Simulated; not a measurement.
# Be2HgN2: a trial structure relaxed, part 3 of 4

Where does Be2HgN2 go from the start given, Sc2SO2 type (P6_3/mmc, No. 194)?

DFT PBE, scalar-relativistic, plane waves, PAW.

### 4 Full relaxation

File input.yaml:

```yaml
crystal:
  lattice:
    - [3.0070805029, 0.0, 0.0]
    - [-1.5035402514, 2.6042081067, 0.0]
    - [0.0, 0.0, 12.2466575453]
  atoms:
    - { symbol: Be, position: [0.3333333333, 0.6666666667, 0.9366140907] }
    - { symbol: Be, position: [0.6666666667, 0.3333333333, 0.4366140907] }
    - { symbol: Be, position: [0.3333333333, 0.6666666667, 0.5633859093] }
    - { symbol: Be, position: [0.6666666667, 0.3333333333, 0.0633859093] }
    - { symbol: Hg, position: [0.0, 0.0, 0.25] }
    - { symbol: Hg, position: [0.0, 0.0, 0.75] }
    - { symbol: "N", position: [0.3333333333, 0.6666666667, 0.0886740283] }
    - { symbol: "N", position: [0.6666666667, 0.3333333333, 0.5886740283] }
    - { symbol: "N", position: [0.3333333333, 0.6666666667, 0.4113259717] }
    - { symbol: "N", position: [0.6666666667, 0.3333333333, 0.9113259717] }
basis:
  ecutwfc: 420
kpoints:
  mp_grid: { grid: [12, 12, 4] }
hamiltonian:
  xc: pbe
scf:
  occupations: { method: gaussian, width: 0.1 }
output:
  forces: true
  stress: true
  eigenvalues: true
relax:
  adjacent_minimum: "off"
  f_tol: 0.01
  max_steps: 80
  cell: { stress_tol: 0.05 }
```

On the command line:

```bash
$ dft run input.yaml --threads 1 --pin off --max-ram 2560MiB --backend cpu --events-out ev --progress --plain --runs-dir out
```

Output:

```text
Warning: RAYON_NUM_THREADS=1 ignored (pool sized by the plan → 1); use --threads N
Engine: dft, aarch64-unknown-linux-gnu
Pseudopotentials: kind: paw
Pseudopotential: Be, paw, valence charge 2, recommended cutoff 420 eV (normal), Be.paw
Pseudopotential: Hg, paw, valence charge 20, recommended cutoff 420 eV (normal), Hg.paw
Pseudopotential: N, paw, valence charge 5, recommended cutoff 420 eV (normal), N.paw
Functional definition: PBE
  parameter kappa = 0.804
  parameter beta = 0.06672455060314922
  exchange = pbe_x(kappa = kappa, mu = beta*pi^2/3)
  correlation = pbe_c(beta = beta)
Crystal: 10 atoms, lattice volume = 95.904 Å³
Basis set: ecut = 420 eV, 1817 PW (Γ), exchange–correlation on 48×48×180 points (8 copies of the dense FFT grid, shifted against one another)
Bands: 44, of which v1, the nominal top of the filled ones, is band 34 counted from 1 (33 counted from 0)
Symmetry: 24 space group operations
Space group: P63/mmc (ITA 194), of the structure as read, at distance tolerance 4.6e-5 Å
k-points: 57 of 576
Non-local potential: Be, projectors of the file, l = 0: 2, l = 1: 2, l = 2: 1
Non-local potential: Hg, projectors of the file, l = 0: 3, l = 1: 2, l = 2: 2, l = 3: 1
Non-local potential: N, projectors of the file, l = 0: 2, l = 1: 2, l = 2: 1
PAW form: soft (Blöchl's): semilocal exchange-correlation on the pseudo side does not see the compensation charge
PAW one-centre angular grid: Be, 110 points (default); XC on 64 Gauss nodes
PAW one-centre angular grid: Hg, 590 points (default); XC on 64 Gauss nodes
PAW one-centre angular grid: N, 110 points (default); XC on 64 Gauss nodes
Initial density: superposition of atomic densities (neutral atoms: chi_scale 0, normalization atom), corrected by the library's trained network
Initial wavefunctions: pseudopotential atomic-orbital guess
Functional: x = pbe(κ = 0.804, μ = 0.2195149727645171), c = pbe(β = 0.06672455060314922)
SCF iter   1: F=—  HF=-29534.919980 eV  |F-HF|=—  |Δ(HF+E_count)|=         —  Δρ=1.59e-2  dr2=6.98e-1  ethr=1.77e-3  ⟨swp⟩=7.2  Hψ=11169  notcnv=0  defer=110
preconditioner: auto → Resta (q_TF=auto, 2.576 Å⁻¹)  ε∞=5.8  [insulator: Δε(μ)=0.268 eV  Ē_g=12.534 eV  σ=0.100 eV  W_gap=0.93  n_scr=28 (ndim 8)  ℏωp=27.3 eV  f_vac=0.000  D(μ)=0.14/eV (n_scr^D=0)  ε∞_Penn≈5.8]
SCF iter   2: F=—  HF=-29534.803381 eV  |F-HF|=—  |Δ(HF+E_count)|=   1.17e-1  Δρ=6.18e-3  dr2=1.53e-1  ethr=1.03e-3  ⟨swp⟩=2.0  Hψ=3243  notcnv=0  defer=265
SCF iter   3: F=—  HF=-29534.770536 eV  |F-HF|=—  |Δ(HF+E_count)|=   3.28e-2  Δρ=1.34e-3  dr2=1.75e-3  ethr=2.25e-4  ⟨swp⟩=2.0  Hψ=2992  notcnv=0  defer=269
SCF iter   4: F=—  HF=-29534.770171 eV  |F-HF|=—  |Δ(HF+E_count)|=   3.66e-4  Δρ=2.56e-4  dr2=7.44e-5  ethr=2.58e-6  ⟨swp⟩=2.9  Hψ=5047  notcnv=0  defer=272
SCF iter   5: F=—  HF=-29534.770327 eV  |F-HF|=—  |Δ(HF+E_count)|=   1.56e-4  Δρ=5.01e-5  dr2=2.14e-6  ethr=1.09e-7  ⟨swp⟩=2.8  Hψ=3745  notcnv=0  defer=272
SCF iter   6: F=-29534.770327 eV  HF=-29534.770327 eV  |F-HF|=4.92e-9  |Δ(HF+E_count)|=   2.76e-7  Δρ=7.77e-6  dr2=6.03e-8  ethr=1.47e-10  ⟨swp⟩=11.2  Hψ=12318  notcnv=0
SCF 1 converged in 6 iterations: F = -29534.770327 eV  dr2 = 6.03e-8
relax step   1: F+E_penalty+E_count = -29534.77032705 eV  Δ(F+E_penalty+E_count) = +0.000e0 eV  max|allowed force component| = 3.314e-2 eV/Å  Δτ_max = 0.0000 Å  P = +0.057 GPa  Ω = 95.904 Å³  (6 SCF iters, dr2 threshold 1.00e-7 eV, accepted)
Crystal: 10 atoms, lattice volume = 96.156 Å³
Initial density: handed on by an earlier stage of this run
Initial wavefunctions: those handed on with the density
iter 1 solved again at ethr=1.66e-6 eV; its pass at ethr=3.10e-3 eV (dr2=1.13e-3 eV) is discarded
SCF iter   1: F=—  HF=-29534.770550 eV  |F-HF|=—  |Δ(HF+E_count)|=         —  Δρ=1.04e-3  dr2=1.19e-3  ethr=1.66e-6  ⟨swp⟩=2.0  Hψ=10234  notcnv=0
preconditioner: auto → Kerker (q_TF=auto, 2.575 Å⁻¹)  [metal: Δε(μ)=0.065 eV  Ē_g=12.561 eV  σ=0.100 eV  W_gap=0.32  n_scr=28 (ndim 8)  ℏωp=27.3 eV  f_vac=0.000  D(μ)=0.46/eV (n_scr^D=2)]
SCF iter   2: F=—  HF=-29534.770388 eV  |F-HF|=—  |Δ(HF+E_count)|=   1.62e-4  Δρ=4.95e-4  dr2=3.56e-4  ethr=1.66e-6  ⟨swp⟩=1.0  Hψ=2508  notcnv=0
SCF iter   3: F=—  HF=-29534.770484 eV  |F-HF|=—  |Δ(HF+E_count)|=   9.60e-5  Δρ=1.04e-4  dr2=3.50e-5  ethr=5.24e-7  ⟨swp⟩=1.0  Hψ=2508  notcnv=0
SCF iter   4: F=—  HF=-29534.770477 eV  |F-HF|=—  |Δ(HF+E_count)|=   7.28e-6  Δρ=3.37e-5  dr2=1.66e-6  ethr=5.14e-8  ⟨swp⟩=1.1  Hψ=2512  notcnv=0
iter 5 did not close the SCF: its close was put off for the readings that it lacked (scf_convergence_deferred on its scf_iter line)
SCF iter   5: F=-29534.770476 eV  HF=-29534.770476 eV  |F-HF|=1.11e-7  |Δ(HF+E_count)|=   4.67e-7  Δρ=8.00e-6  dr2=1.65e-7  ethr=2.44e-9  ⟨swp⟩=2.0  Hψ=3126  notcnv=0
SCF iter   6: F=-29534.770476 eV  HF=-29534.770476 eV  |F-HF|=4.37e-11  |Δ(HF+E_count)|=   3.45e-8  Δρ=2.22e-6  dr2=5.91e-9  ethr=2.43e-10  ⟨swp⟩=2.7  Hψ=8039  notcnv=0
the search or the solves at the SCF's close seem to have found levels that the self-consistency loop had missed (the run counts 1). By its estimate they hold under 1e-12 electrons; where the run keeps them, the occupations were computed again with them
SCF 2 converged in 6 iterations: F = -29534.770476 eV  dr2 = 5.91e-9
relax step   2: F+E_penalty+E_count = -29534.77047604 eV  Δ(F+E_penalty+E_count) = -1.490e-4 eV  max|allowed force component| = 3.339e-2 eV/Å  Δτ_max = 0.0040 Å  P = -0.204 GPa  Ω = 96.156 Å³  energy of the carried Pulay correction = -6.418e-4 eV  (6 SCF iters, dr2 threshold 5.08e-7 eV, accepted)
Crystal: 10 atoms, lattice volume = 95.969 Å³
iter 1 solved again at ethr=7.78e-7 eV; its pass at ethr=3.10e-3 eV (dr2=5.29e-4 eV) is discarded
SCF iter   1: F=—  HF=-29534.771467 eV  |F-HF|=—  |Δ(HF+E_count)|=         —  Δρ=1.21e-3  dr2=6.46e-4  ethr=7.78e-7  ⟨swp⟩=2.1  Hψ=10396  notcnv=0
preconditioner: auto → Kerker (q_TF=auto, 2.576 Å⁻¹)  [metal: Δε(μ)=0.072 eV  Ē_g=12.578 eV  σ=0.100 eV  W_gap=0.38  n_scr=28 (ndim 8)  ℏωp=27.3 eV  f_vac=0.000  D(μ)=0.55/eV (n_scr^D=4)]
SCF iter   2: F=—  HF=-29534.771345 eV  |F-HF|=—  |Δ(HF+E_count)|=   1.22e-4  Δρ=6.56e-4  dr2=2.28e-4  ethr=7.78e-7  ⟨swp⟩=1.0  Hψ=2508  notcnv=0
SCF iter   3: F=—  HF=-29534.771437 eV  |F-HF|=—  |Δ(HF+E_count)|=   9.26e-5  Δρ=8.56e-5  dr2=7.46e-6  ethr=3.35e-7  ⟨swp⟩=2.0  Hψ=3871  notcnv=0
SCF iter   4: F=—  HF=-29534.771438 eV  |F-HF|=—  |Δ(HF+E_count)|=   9.87e-8  Δρ=2.37e-5  dr2=7.98e-7  ethr=1.10e-8  ⟨swp⟩=1.9  Hψ=3711  notcnv=0
iter 5 did not close the SCF: its close was put off for the readings that it lacked (scf_convergence_deferred on its scf_iter line)
SCF iter   5: F=-29534.771437 eV  HF=-29534.771438 eV  |F-HF|=5.78e-8  |Δ(HF+E_count)|=   1.54e-8  Δρ=7.18e-6  dr2=1.16e-7  ethr=1.17e-9  ⟨swp⟩=2.5  Hψ=3511  notcnv=0
SCF iter   6: F=-29534.771438 eV  HF=-29534.771438 eV  |F-HF|=5.77e-9  |Δ(HF+E_count)|=   5.54e-9  Δρ=2.14e-6  dr2=9.82e-9  ethr=1.71e-10  ⟨swp⟩=2.7  Hψ=7399  notcnv=0
SCF 3 converged in 6 iterations: F = -29534.771438 eV  dr2 = 9.82e-9
relax step   3: F+E_penalty+E_count = -29534.77143751 eV  Δ(F+E_penalty+E_count) = -9.615e-4 eV  max|allowed force component| = 3.074e-2 eV/Å  Δτ_max = 0.0036 Å  P = +0.338 GPa  Ω = 95.969 Å³  energy of the carried Pulay correction = -1.658e-4 eV  (6 SCF iters, dr2 threshold 2.94e-7 eV, accepted)
Crystal: 10 atoms, lattice volume = 96.125 Å³
Basis set: ecut = 420 eV, 1829 PW (Γ), exchange–correlation on 48×48×180 points (8 copies of the dense FFT grid, shifted against one another)
iter 1 solved again at ethr=6.31e-7 eV; its pass at ethr=3.10e-3 eV (dr2=4.29e-4 eV) is discarded
SCF iter   1: F=—  HF=-29534.771330 eV  |F-HF|=—  |Δ(HF+E_count)|=         —  Δρ=3.96e-4  dr2=4.40e-4  ethr=6.31e-7  ⟨swp⟩=1.0  Hψ=7679  notcnv=0
preconditioner: auto → Kerker (q_TF=auto, 2.575 Å⁻¹)  [metal: Δε(μ)=0.078 eV  Ē_g=12.566 eV  σ=0.100 eV  W_gap=0.42  n_scr=28 (ndim 8)  ℏωp=27.3 eV  f_vac=0.000  D(μ)=0.57/eV (n_scr^D=4)]
SCF iter   2: F=—  HF=-29534.771284 eV  |F-HF|=—  |Δ(HF+E_count)|=   4.64e-5  Δρ=2.04e-4  dr2=1.77e-4  ethr=6.31e-7  ⟨swp⟩=1.0  Hψ=2508  notcnv=0
SCF iter   3: F=—  HF=-29534.771404 eV  |F-HF|=—  |Δ(HF+E_count)|=   1.20e-4  Δρ=5.13e-5  dr2=1.12e-5  ethr=2.60e-7  ⟨swp⟩=1.7  Hψ=2622  notcnv=0
iter 4 did not close the SCF: its close was put off for the readings that it lacked (scf_convergence_deferred on its scf_iter line)
SCF iter   4: F=-29534.771401 eV  HF=-29534.771402 eV  |F-HF|=2.00e-7  |Δ(HF+E_count)|=   2.43e-6  Δρ=1.31e-5  dr2=3.32e-7  ethr=1.65e-8  ⟨swp⟩=2.0  Hψ=2889  notcnv=0
iter 5 did not close the SCF: its close was put off for the readings that it lacked (scf_convergence_deferred on its scf_iter line)
SCF iter   5: F=-29534.771402 eV  HF=-29534.771402 eV  |F-HF|=1.52e-8  |Δ(HF+E_count)|=   4.77e-8  Δρ=4.89e-6  dr2=4.55e-8  ethr=4.89e-10  ⟨swp⟩=2.6  Hψ=3975  notcnv=0
SCF iter   6: F=-29534.771402 eV  HF=-29534.771402 eV  |F-HF|=7.35e-10  |Δ(HF+E_count)|=   1.28e-9  Δρ=1.57e-6  dr2=3.56e-9  ethr=6.69e-11  ⟨swp⟩=1.4  Hψ=7077  notcnv=0
SCF 4 converged in 6 iterations: F = -29534.771402 eV  dr2 = 3.56e-9
relax step   4: F+E_penalty+E_count = -29534.77140163 eV  Δ(F+E_penalty+E_count) = +3.588e-5 eV  max|allowed force component| = 1.629e-2 eV/Å  Δτ_max = 0.0017 Å  P = +0.081 GPa  Ω = 96.125 Å³  energy of the carried Pulay correction = -5.617e-4 eV  (6 SCF iters, dr2 threshold 3.47e-7 eV, accepted)
Crystal: 10 atoms, lattice volume = 96.201 Å³
iter 1 solved again at ethr=4.85e-7 eV; its pass at ethr=3.10e-3 eV (dr2=3.30e-4 eV) is discarded
SCF iter   1: F=—  HF=-29534.771251 eV  |F-HF|=—  |Δ(HF+E_count)|=         —  Δρ=4.00e-4  dr2=3.56e-4  ethr=4.85e-7  ⟨swp⟩=2.3  Hψ=8835  notcnv=0
preconditioner: auto → Kerker (q_TF=auto, 2.575 Å⁻¹)  [metal: Δε(μ)=0.078 eV  Ē_g=12.560 eV  σ=0.100 eV  W_gap=0.42  n_scr=28 (ndim 8)  ℏωp=27.3 eV  f_vac=0.000  D(μ)=0.58/eV (n_scr^D=4)]
SCF iter   2: F=—  HF=-29534.771210 eV  |F-HF|=—  |Δ(HF+E_count)|=   4.09e-5  Δρ=2.09e-4  dr2=1.41e-4  ethr=4.85e-7  ⟨swp⟩=1.0  Hψ=2508  notcnv=0
SCF iter   3: F=—  HF=-29534.771183 eV  |F-HF|=—  |Δ(HF+E_count)|=   2.69e-5  Δρ=4.48e-5  dr2=8.79e-6  ethr=2.08e-7  ⟨swp⟩=1.9  Hψ=2716  notcnv=0
SCF iter   4: F=—  HF=-29534.771308 eV  |F-HF|=—  |Δ(HF+E_count)|=   1.24e-4  Δρ=1.70e-5  dr2=5.89e-7  ethr=1.29e-8  ⟨swp⟩=2.0  Hψ=2873  notcnv=0
iter 5 did not close the SCF: its close was put off for the readings that it lacked (scf_convergence_deferred on its scf_iter line)
SCF iter   5: F=-29534.771308 eV  HF=-29534.771308 eV  |F-HF|=1.64e-9  |Δ(HF+E_count)|=   1.37e-7  Δρ=5.07e-6  dr2=3.06e-8  ethr=8.66e-10  ⟨swp⟩=2.0  Hψ=3149  notcnv=0
SCF iter   6: F=-29534.771308 eV  HF=-29534.771308 eV  |F-HF|=1.70e-9  |Δ(HF+E_count)|=   3.84e-9  Δρ=1.42e-6  dr2=5.04e-9  ethr=4.50e-11  ⟨swp⟩=1.9  Hψ=7367  notcnv=0
SCF 5 converged in 6 iterations: F = -29534.771308 eV  dr2 = 5.04e-9
relax step   5: F+E_penalty+E_count = -29534.77130753 eV  Δ(F+E_penalty+E_count) = +9.411e-5 eV  max|allowed force component| = 3.657e-3 eV/Å  Δτ_max = 0.0018 Å  P = -0.020 GPa  Ω = 96.201 Å³  energy of the carried Pulay correction = -7.560e-4 eV  (6 SCF iters, dr2 threshold 3.28e-8 eV, accepted)
Initial wavefunctions: pseudopotential atomic-orbital guess (no wavefunctions were taken with the density)
iter 1 solved again at ethr=3.28e-7 eV; its pass at ethr=3.10e-3 eV (dr2=2.23e-4 eV) is discarded
SCF iter   1: F=—  HF=-29534.771631 eV  |F-HF|=—  |Δ(HF+E_count)|=         —  Δρ=6.79e-5  dr2=1.93e-7  ethr=3.28e-7  ⟨swp⟩=3.1  Hψ=17281  notcnv=0
eigensolver tolerance schedule: the retry pair's looser diagonalisation over-reported the residual by 1153.59 of it (diagonalisation noise at 0.14 of the residual, at the tolerance the schedule requests for it); recorded, not acted on — ethr = c·dr2/N_el stays at c = 1.0e-1
preconditioner: auto → Kerker (q_TF=auto, 2.575 Å⁻¹)  [metal: Δε(μ)=0.078 eV  Ē_g=12.560 eV  σ=0.100 eV  W_gap=0.42  n_scr=28 (ndim 8)  ℏωp=27.3 eV  f_vac=0.000  D(μ)=0.57/eV (n_scr^D=4)]
SCF iter   2: F=—  HF=-29534.771772 eV  |F-HF|=—  |Δ(HF+E_count)|=   1.41e-4  Δρ=3.51e-5  dr2=5.31e-8  ethr=2.84e-10  ⟨swp⟩=2.2  Hψ=4014  notcnv=0
SCF iter   3: F=—  HF=-29534.771777 eV  |F-HF|=—  |Δ(HF+E_count)|=   4.55e-6  Δρ=2.42e-6  dr2=1.30e-9  ethr=7.81e-11  ⟨swp⟩=2.0  Hψ=3993  notcnv=0
SCF iter   4: F=—  HF=-29534.771777 eV  |F-HF|=—  |Δ(HF+E_count)|=   1.20e-8  Δρ=6.11e-7  dr2=2.36e-10  ethr=1.91e-12  ⟨swp⟩=2.1  Hψ=3262  notcnv=0
iter 5 did not close the SCF: its close was put off for the readings that it lacked (scf_convergence_deferred on its scf_iter line)
SCF iter   5: F=-29534.771777 eV  HF=-29534.771777 eV  |F-HF|=1.09e-11  |Δ(HF+E_count)|=  1.38e-10  Δρ=1.68e-7  dr2=3.39e-11  ethr=1.00e-12  ⟨swp⟩=1.0  Hψ=2508  notcnv=0
SCF iter   6: F=-29534.771777 eV  HF=-29534.771777 eV  |F-HF|=3.64e-12  |Δ(HF+E_count)|=  1.82e-11  Δρ=5.28e-8  dr2=3.10e-12  ethr=1.00e-12  ⟨swp⟩=3.2  Hψ=7508  notcnv=0
SCF 6 converged in 6 iterations: F = -29534.771777 eV  dr2 = 3.10e-12
relax step   6: F+E_penalty+E_count = -29534.77177680 eV  Δ(F+E_penalty+E_count) = -4.693e-4 eV  max|allowed force component| = 3.502e-3 eV/Å  Δτ_max = 0.0000 Å  P = -0.014 GPa  Ω = 96.201 Å³  stress off target by 1.80e-2 GPa  SCF on the basis re-selected at this cell (its energy is not comparable with the rows above)  (6 SCF iters)
basis re-selected at this cell: Δ(F+E_penalty+E_count) = -4.693e-4 eV, ΔP = +0.006 GPa vs the last step (what re-selecting the basis moved, of the pressure what is left beyond the Pulay correction that the steps carried, after the strain that the cell walked since its last selection, with what the two solves' SCF thresholds leave and, on support functions, any second-order correction that the steps lacked; it is no measure of the basis error at this ecutwfc). This SCF's stress stands 1.80e-2 GPa from its target on what of the cell is left free (relax.cell.stress_tol is 5.00e-2 GPa) and its largest allowed force component is 3.50e-3 eV/Å (relax.f_tol is 1.00e-2 eV/Å): within both
SCF converged after 6 iterations
Free energy (F): -29534.771777 eV
Harris-Foulkes:  -29534.771777 eV  (|F-HF|=3.64e-12)
Internal energy: -29534.768914 eV  (E = F + TS)
E sigma→0 (E₀):  -29534.770345 eV
Entropy (-TS):   -0.002863 eV (-0.286 meV/atom)
Fermi energy:    12.075804 eV
--- Per-component energies (eV) ---
  E_band       = -725.722887
  E_kinetic    = 1809.771202
  E_local      = -6975.620748  (includes V_loc(G=0)·N_el)
  E_nonlocal   = 349.130356
  E_hartree    = 2982.422846
  E_xc         = -759.489971
  E_vxc        = -912.568637  (∫ρ·V_xc dr)
  E_paw        = -20634.870694  (= ΣΔE_a)
  E_vpaw       = -961.283062  (= ΣTr[D̂ρ^β])
  E_aug_tail   = 0.002417  (compensation charges beyond the density's cutoff)
  E_ewald      = -6306.114322
  E_smearing   = -0.002863  (= −TS)
  E_closure    = 0.000000  (closes the sum)
  Σ components = -29534.771777   (vs F -29534.771777, Δ=0.00e0)
--- Forces (eV/Å), atoms counted from 1 ---
  atom   1  Be     0.00000000    -0.00000000    -0.00350225
  atom   2  Be    -0.00000000     0.00000000    -0.00350225
  atom   3  Be     0.00000000    -0.00000000     0.00350225
  atom   4  Be    -0.00000000     0.00000000     0.00350225
  atom   5  Hg    -0.00000000     0.00000000     0.00000000
  atom   6  Hg     0.00000000    -0.00000000    -0.00000000
  atom   7  N     -0.00000000     0.00000000     0.00072249
  atom   8  N      0.00000000    -0.00000000     0.00072249
  atom   9  N     -0.00000000     0.00000000    -0.00072249
  atom  10  N      0.00000000    -0.00000000    -0.00072249
  max |Σ_I F_I| component: 7.40e-17 eV/Å
--- Stress (GPa, compression-positive) ---
       -0.011318      -0.000000       0.000000
       -0.000000      -0.011318      -0.000000
        0.000000      -0.000000      -0.017988
  P = ⅓ Tr σ = -0.0135 GPa (-0.135 kbar)
--- Band table (eV; the first three rows and the last of 57) ---
  k-point 0: bands = ["-102.9025", "-102.9025", "-51.4092", "-51.4092", "-51.4092", "-51.4092", "-51.2842", "-51.2842", "-3.4875", "-3.2492", "-2.0707", "-1.5598", "2.6714", "3.1836", "4.5668", "4.5668", "4.5695", "4.5695", "4.9606", "5.7136", "5.7136", "5.7142", "5.7142", "6.4899", "6.5856", "10.3498", "10.8941", "10.8941", "10.9275", "10.9275", "11.2887", "11.9943", "11.9943", "12.0126", "12.0126", "14.1341", "17.3893", "18.6062", "20.6063", "21.0361", "21.9631", "21.9631", "22.3325", "22.3325"]
  k-point 1: bands = ["-102.9025", "-102.9025", "-51.4092", "-51.4092", "-51.4092", "-51.4092", "-51.2842", "-51.2842", "-3.4594", "-3.2933", "-1.9904", "-1.6322", "2.7562", "3.1192", "4.5672", "4.5672", "4.5691", "4.5691", "5.0414", "5.7137", "5.7137", "5.7141", "5.7141", "5.8053", "7.4537", "9.5709", "10.8989", "10.8989", "10.9224", "10.9224", "11.9972", "11.9972", "12.0101", "12.0101", "12.0427", "13.8126", "17.5938", "18.4343", "20.6894", "20.9870", "21.9913", "21.9913", "22.2202", "22.2202"]
  k-point 2: bands = ["-102.9025", "-102.9025", "-51.4092", "-51.4092", "-51.4092", "-51.4092", "-51.2842", "-51.2842", "-3.3839", "-3.3839", "-1.8077", "-1.8077", "2.9480", "2.9480", "4.5681", "4.5681", "4.5681", "4.5681", "5.3083", "5.3083", "5.7139", "5.7139", "5.7139", "5.7139", "8.4883", "8.4883", "10.9108", "10.9108", "10.9108", "10.9108", "12.0039", "12.0039", "12.0039", "12.0039", "13.0292", "13.0292", "18.0286", "18.0286", "20.8539", "20.8539", "22.0782", "22.0782", "22.0782", "22.0782"]
  k-point 56: bands = ["-102.8995", "-102.8995", "-51.4600", "-51.4600", "-51.4598", "-51.4598", "-51.2755", "-51.2755", "-1.1859", "-1.1859", "-1.1313", "-1.1313", "4.3599", "4.3599", "4.6257", "4.6257", "4.7550", "4.7550", "4.8636", "4.8636", "4.9358", "4.9358", "6.8195", "6.8195", "8.1916", "8.1916", "8.5180", "8.5180", "8.6696", "8.6696", "10.6337", "10.6337", "10.9675", "10.9675", "13.6405", "13.6405", "15.8857", "15.8857", "17.7901", "17.7901", "20.6670", "20.6670", "21.1350", "21.1350"]
--- Relaxed structure (5 steps of the walk, 5 accepted, 1 SCFs on fresh bases) ---
  F+E_penalty+E_count = -29534.77177680 eV   max|allowed force component| = 3.502e-3 eV/Å   (the final SCF, on the basis selected at the relaxed cell)
  cell:  # Å, volume = 96.2013 Å³
    - [3.0006983284662496, -2.880614592243247e-11, -2.802869065796475e-30]
    - [-1.5003491642081779, 2.598680981559677, 2.52742219900623e-19]
    - [-5.066943352487391e-33, 1.1885560936392854e-18, 12.336883003787104]
  atoms:
    - { symbol: Be, position: [0.33333333333333326, 0.6666666666666666, 0.9363759337466463] }
    - { symbol: Be, position: [0.6666666666666665, 0.3333333333333333, 0.43637593374664657] }
    - { symbol: Be, position: [0.33333333333333326, 0.6666666666666666, 0.5636240662533533] }
    - { symbol: Be, position: [0.6666666666666665, 0.3333333333333333, 0.06362406625335344] }
    - { symbol: Hg, position: [-1.1194467801750808e-33, -8.112979890731231e-33, 0.24999999999999997] }
    - { symbol: Hg, position: [2.8888949165808538e-33, 9.10001898722969e-33, 0.75] }
    - { symbol: N, position: [0.33333333333333326, 0.6666666666666666, 0.08805142690216633] }
    - { symbol: N, position: [0.6666666666666665, 0.3333333333333333, 0.5880514269021663] }
    - { symbol: N, position: [0.33333333333333326, 0.6666666666666666, 0.41194857309783356] }
    - { symbol: N, position: [0.6666666666666665, 0.3333333333333333, 0.9119485730978336] }
```

It took 87 s on 1 thread of Arm Neoverse V1, shared host; peak memory 0.48 GiB.

Relaxation path:

```
step  energy from step 1 (eV/cell)  largest force component (eV/Å)  pressure (GPa)  volume (Å³)
   1                        0.0000                          0.0331            0.06        95.90
   2                       -0.0001                          0.0334           -0.20        96.16
   3                       -0.0011                          0.0307            0.34        95.97
   4                       -0.0011                          0.0163            0.08        96.12
   5                       -0.0010                          0.0037           -0.02        96.20
   6                       -0.0015                          0.0035           -0.01        96.20
```

Step 1 is the start. Step 6 repeats the geometry before it on a plane-wave basis chosen anew for that cell, so its energy need not be comparable with the rows above.

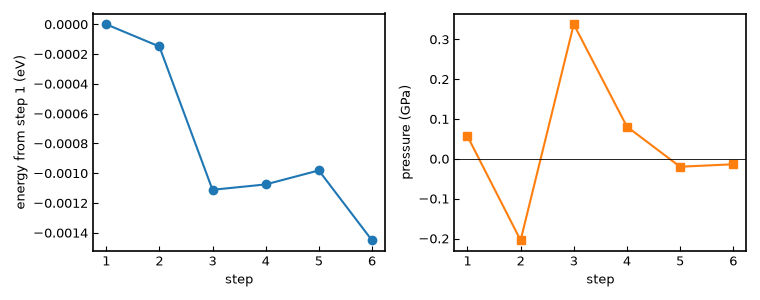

Energy and pressure along the relaxation.

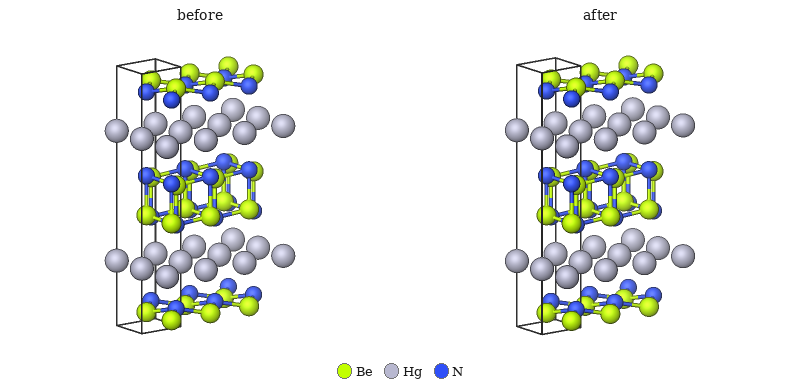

Before and after, at one scale.

|  | before | after | change |
| --- | --- | --- | --- |
| a (Å) | 3.007 | 3.001 | -0.2 % |
| b (Å) | 3.007 | 3.001 | -0.2 % |
| c (Å) | 12.247 | 12.337 | +0.7 % |
| volume (Å³/atom) | 9.59 | 9.62 | +0.3 % |
| shortest distance (Å) | 1.764 | 1.758 | -0.3 % |
| space group (0.01 Å) | P6_3/mmc | P6_3/mmc | same |

Forces and stress were held to the start's 24 operations: a distortion of lower symmetry was not tested.

[end of part 3 of 4]
